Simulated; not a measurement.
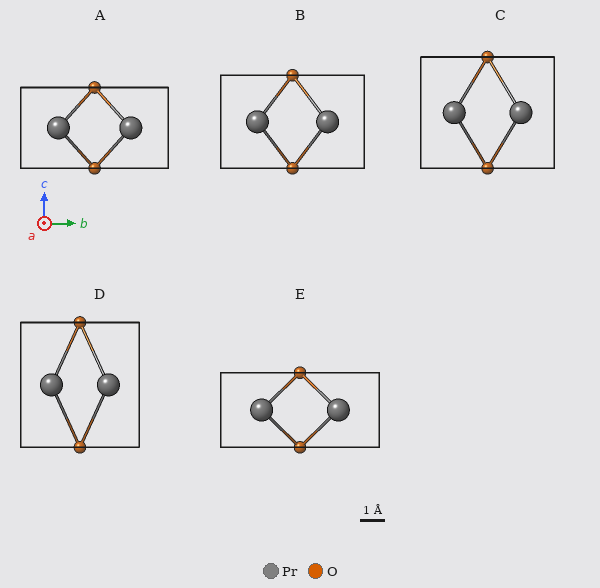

5 geometries from one relaxation of solid Pr4O (a generated structure, set up in P4/mmm) (coarse preliminary run), in shuffled order. A ball-and-stick model of the cell of the calculation, seen along the a axis.

Level of theory: DFT PBE, scalar-relativistic, plane waves, PAW; 4f electrons in the core of a trivalent norm-conserving potential. Settings: plane-wave cutoff 660 eV; k-point mesh 4 × 4 × 4; occupations gaussian; smearing width 0.1 eV; no spin polarisation; cell and atoms relaxed; force threshold 0.04 eV/Å; at most 70 steps.

Order the frames from highest to lowest energy.

D, C, B, A, E. They are steps 0, 3, 6, 8, 17, at +17.478 eV per cell of the calculation, +6.441 eV per cell of the calculation, +1.974 eV per cell of the calculation, +0.729 eV per cell of the calculation relative to the last. The largest moves relative to the cell, 0.013 Å, are those of Pr atoms. O stays in place. The drawn cell changes as follows: a = b 4.977 → 6.666 Å (+33.9 %), c 5.256 → 3.140 Å (−40.3 %); the volume changes by +7.2 %. Near-neighbour distances that change, for instance: Pr–Pr 5.256 → 3.140 Å, Pr–Pr 3.522 → 4.716 Å, Pr–Pr 3.390 → 4.567 Å, Pr–Pr 2.581 → 3.437 Å. Among the angles between lasting bonds that change: O–Pr–O 114.4° → 69.0°. The space group stays P4/mmm (No. 123). After 15 accepted moves (17 points after the start) the energy has fallen by 17.478 eV per cell of the calculation. The largest force component goes from 4.2 to 0.0035 eV/Å. Pressure: 48.07 GPa at the start and −0.01 GPa at the end. At 2 points the geometry stayed and the basis and grid were re-selected for the new cell (energy shift of 0.359 eV per cell of the calculation at most each time). The run took 7.1 min on 1 thread of Intel(R) Xeon(R) Processor @ 2.50GHz (Skylake/Cascade Lake), with other jobs on the host, peak memory 0.5 GiB.
